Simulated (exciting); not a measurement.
# Core excitons at the F K edge of LiTaF6

Wanted: the near-edge spectrum and the bound core excitons at the F K edge of LiTaF6.

Calculated with exciting sodium; X-ray absorption, core-level Bethe-Salpeter equation, exchange and statically screened direct term, Tamm-Dancoff, all-electron LAPW+lo LDA.

### 1. The structure

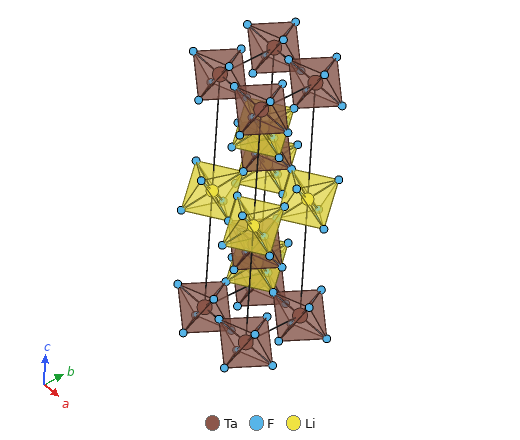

Start, viewed slightly off an axis; tantalum brown, fluorine blue, lithium yellow. This picture shows the conventional cell, with its axes. Some periodic images of atoms are drawn too.

As a file:

```cif
data_structure
_symmetry_space_group_name_H-M 'R-3:H'
_symmetry_Int_Tables_number 148
_cell_length_a 5.1693
_cell_length_b 5.1693
_cell_length_c 13.5780
_cell_angle_alpha 90.000
_cell_angle_beta 90.000
_cell_angle_gamma 120.000
_cell_volume 314.22
loop_
_atom_site_label
_atom_site_type_symbol
_atom_site_symmetry_multiplicity
_atom_site_Wyckoff_symbol
_atom_site_fract_x
_atom_site_fract_y
_atom_site_fract_z
_atom_site_occupancy
Ta1 Ta 3 a 0.00000 0.00000 0.00000 1
F1 F 18 f 0.05770 0.32671 0.08132 1
Li1 Li 3 b 0.33333 0.66667 0.16667 1
```

Differences between curves are given as r.m.s. difference over r.m.s. height.

### 2. The self-consistent potential

The species files are the program's own, with muffin-tin radii set in the input.

The input, input.xml:

```
<input>
  <title>LiTaF6</title>
  <structure speciespath="." autormt="false" epslat="1.0e-5">
    <crystal>
      <basevect>4.8843149347 2.8199605423 8.5529030525</basevect>
      <basevect>-4.8843149347 2.8199605423 8.5529030525</basevect>
      <basevect>0.0000000000 -5.6399210848 8.5529030525</basevect>
    </crystal>
    <species speciesfile="Ta.xml" rmt="2.032">
      <atom coord="0.0000000000 0.0000000000 0.0000000000"/>
    </species>
    <species speciesfile="F.xml" rmt="1.473">
      <atom coord="0.1390261900 0.3503290300 0.7546093500"/>
      <atom coord="0.7546093500 0.1390261900 0.3503290300"/>
      <atom coord="0.3503290300 0.7546093500 0.1390261900"/>
      <atom coord="0.8609738100 0.6496709700 0.2453906500"/>
      <atom coord="0.2453906500 0.8609738100 0.6496709700"/>
      <atom coord="0.6496709700 0.2453906500 0.8609738100"/>
    </species>
    <species speciesfile="Li.xml" rmt="2.136">
      <atom coord="0.5000000000 0.5000000000 0.5000000000"/>
    </species>
  </structure>
  <groundstate do="fromscratch" xctype="LDA_PW" ngridk="3 3 3" rgkmax="6.5" gmaxvr="14" nempty="8" swidth="0.001" maxscl="100" epsengy="1e-5"/>
</input>
```

The run is started by

```
OMP_NUM_THREADS=1 mpirun -n 4 exciting
```

Output:

```text
EXCITING SODIUM started
********************************************************************************
* Ground-state run starting from atomic densities                              *
********************************************************************************
+ Starting initialization                                                      +
 Lattice vectors (cartesian) :
      4.8843149347      2.8199605423      8.5529030525
     -4.8843149347      2.8199605423      8.5529030525
      0.0000000000     -5.6399210848      8.5529030525
 Reciprocal lattice vectors (cartesian) :
      0.6432002636      0.3713518453      0.2448753470
     -0.6432002636      0.3713518453      0.2448753470
      0.0000000000     -0.7427036907      0.2448753469
 Unit cell volume                           :     706.8243301022
 Brillouin zone volume                      :       0.3509361561
 Species :    1 (Ta)
     parameters loaded from                 :    Ta.xml
     name                                   :    tantalum
     nuclear charge                         :     -73.00000000
     electronic charge                      :      73.00000000
     atomic mass                            :  329847.84330000
     muffin-tin radius                      :       2.03200000
     # of radial points in muffin-tin       :     600
     atomic positions (lattice) :
       1 :   0.00000000  0.00000000  0.00000000
 Species :    2 (F)
     parameters loaded from                 :    F.xml
     name                                   :    fluorine
     nuclear charge                         :      -9.00000000
     electronic charge                      :       9.00000000
     atomic mass                            :   34631.97043000
     muffin-tin radius                      :       1.47300000
     # of radial points in muffin-tin       :     250
     atomic positions (lattice) :
       1 :   0.13902619  0.35032903  0.75460935
       2 :   0.75460935  0.13902619  0.35032903
       3 :   0.35032903  0.75460935  0.13902619
       4 :   0.86097381  0.64967097  0.24539065
       5 :   0.24539065  0.86097381  0.64967097
       6 :   0.64967097  0.24539065  0.86097381
 Species :    3 (Li)
     parameters loaded from                 :    Li.xml
     name                                   :    lithium
     nuclear charge                         :      -3.00000000
     electronic charge                      :       3.00000000
     atomic mass                            :   12652.66897000
     muffin-tin radius                      :       2.13600000
     # of radial points in muffin-tin       :     250
     atomic positions (lattice) :
       1 :   0.50000000  0.50000000  0.50000000
 Total number of atoms per unit cell        :       8
 Spin treatment                             :    spin-unpolarised
 Number of Bravais lattice symmetries       :      12
 Number of crystal symmetries               :       6
 k-point grid                               :       3    3    3
 Total number of k-points                   :       6
 k-point set is reduced with crystal symmetries
 R^MT_min * |G+k|_max (rgkmax)              :       6.50000000
 Species with R^MT_min                      :       2 (F)
 Maximum |G+k| for APW functions            :       4.41276307
 Maximum |G| for potential and density      :      14.00000000
 G-vector grid sizes                        :      48    48    48
 Total number of G-vectors                  :   32757
 Maximum angular momentum used for
     APW functions                          :       8
     computing H and O matrix elements      :       8
     potential and density                  :       8
     inner part of muffin-tin               :       2
 Total nuclear charge                       :    -130.00000000
 Total electronic charge                    :     130.00000000
 Total core charge                          :      58.00000000
 Total valence charge                       :      72.00000000
 Number of empty states                     :       8
 Total number of valence states             :      45
 Maximum Hamiltonian size                   :    1092
 Maximum number of plane-waves              :    1033
 Total number of local-orbitals             :      59
 Exchange-correlation type                  :       3
     Perdew-Wang, Phys. Rev. B 45, 13244 (1992)
 Smearing scheme                            :    Gaussian
 Smearing width                             :       0.00100000
 Using multisecant Broyden potential mixing
+ Ending initialization                                                        +
********************************************************************************
* Groundstate module started                                                   *
********************************************************************************
 Output level for this task is set to normal
+ Self-consistent loop started                                                 +
 Density and potential initialised from atomic data
+ SCF iteration number :    1                                                  +
 Total energy                               :    -16193.61384547
 _______________________________________________________________
 Fermi energy                               :         0.03426317
 Kinetic energy                             :     18157.10162605
 Coulomb energy                             :    -33980.81928269
 Exchange energy                            :      -358.22594649
 Correlation energy                         :       -11.67024234
 DOS at Fermi energy (states/Ha/cell)       :         0.00000000
 Electron charges :
     core                                   :        58.00000000
     core leakage                           :         0.00008034
     valence                                :        72.00000000
     interstitial                           :        10.10857975
     charge in muffin-tin spheres :
                  atom     1    Ta          :        68.44711280
                  atom     2     F          :         8.16932603
                  atom     3     F          :         8.16932603
                  atom     4     F          :         8.16932603
                  atom     5     F          :         8.16932603
                  atom     6     F          :         8.16932603
                  atom     7     F          :         8.16932603
                  atom     8    Li          :         2.42835126
     total charge in muffin-tins            :       119.89142025
     total charge                           :       130.00000000
 Estimated fundamental gap                  :         0.36528284
        valence-band maximum at    1      0.0000  0.0000  0.0000
     conduction-band minimum at    1      0.0000  0.0000  0.0000
[... further iterations ...]
| Convergence targets achieved. Performing final SCF iteration                 +
 Total energy                               :    -16220.90716768
 _______________________________________________________________
 Fermi energy                               :         0.03839090
 Kinetic energy                             :     18128.51983653
 Coulomb energy                             :    -33980.41141181
 Exchange energy                            :      -357.38188581
 Correlation energy                         :       -11.63370658
 DOS at Fermi energy (states/Ha/cell)       :         0.00000000
 Electron charges :
     core                                   :        58.00000000
     core leakage                           :         0.00007758
     valence                                :        72.00000000
     interstitial                           :        11.13543812
     charge in muffin-tin spheres :
                  atom     1    Ta          :        69.11410129
                  atom     2     F          :         7.88409197
                  atom     3     F          :         7.88409197
                  atom     4     F          :         7.88409197
                  atom     5     F          :         7.88409197
                  atom     6     F          :         7.88409197
                  atom     7     F          :         7.88409197
                  atom     8    Li          :         2.44590876
     total charge in muffin-tins            :       118.86456188
     total charge                           :       130.00000000
 Estimated fundamental gap                  :         0.23623048
        valence-band maximum at    1      0.0000  0.0000  0.0000
     conduction-band minimum at    2      0.3333  0.0000  0.0000
+ Self-consistent loop stopped                                                 +
 STATE.OUT is written
********************************************************************************
* Groundstate module stopped                                                   *
********************************************************************************
 Total time spent (seconds)                 :       117.40
- CAUTION! Warnings have been written in file WARNING.OUT !                    -
| EXCITING SODIUM stopped                                                      =
```

The job ended after 2 min (4 MPI ranks of Arm Neoverse V1, shared host).

The warnings file holds hints only, no warning.

The mesh shows a gap of 6.43 eV. Core levels (Dirac, from the valence top):

```
atom  level  energy (eV)
  Ta  3s1/2      -2636.7
  Ta  3p1/2      -2410.4
  Ta  3p3/2      -2137.3
  Ta  3d3/2      -1754.1
  Ta  3d5/2      -1694.5
  Ta  4s1/2       -531.2
  Ta  4p1/2       -438.0
  Ta  4p3/2       -374.9
  Ta  4d3/2       -221.4
  Ta  4d5/2       -209.8
   F  1s1/2       -647.0
```

### 3. A richer basis for the empty states

Each species file gets more local orbitals, built from u and its energy derivative at 0.15 Ha and u at 0.9 Ha.

input.xml is that of step 2.

The input, SPECIES.xml, added lines:

```
<lo l="L">  <!-- L = 0, 1, 2, and 3 from Cs on -->
  <wf matchingOrder="0" trialEnergy="0.1500" searchE="false"/>
  <wf matchingOrder="1" trialEnergy="0.1500" searchE="false"/>
  <wf matchingOrder="0" trialEnergy="0.9000" searchE="false"/>
</lo>
```

The run is started by

```
OMP_NUM_THREADS=1 mpirun -n 4 exciting
```

Output:

```text
EXCITING SODIUM started
********************************************************************************
* Ground-state run starting from atomic densities                              *
********************************************************************************
+ Starting initialization                                                      +
[... lattice and species ...]
 Spin treatment                             :    spin-unpolarised
 Number of Bravais lattice symmetries       :      12
[...]
+ Self-consistent loop stopped                                                 +
 STATE.OUT is written
********************************************************************************
* Groundstate module stopped                                                   *
********************************************************************************
 Total time spent (seconds)                 :       135.82
- CAUTION! Warnings have been written in file WARNING.OUT !                    -
| EXCITING SODIUM stopped                                                      =
[key lines of the parts left out:]
Total energy                               :    -16220.91199743
Fermi energy                               :         0.03935364
```

The job ended after 2.3 min (4 MPI ranks).

Against the first ground state the total energy moves by -16 meV an atom and the gap by 0.00 eV.

(Part 1 of 3 ends here.)

[Banner, clock and machine lines of the logs are left out without a mark of their own.]

[Logs are printed without paths, hosts, clocks, repeated set-up lines and the standing remarks that a program may print on its own settings, such as how far it seeks lower states.]

[Hosts, paths, dates, database ids (printed as entryN), source tags and the programs' standing remarks are cut or masked in the printed files.]
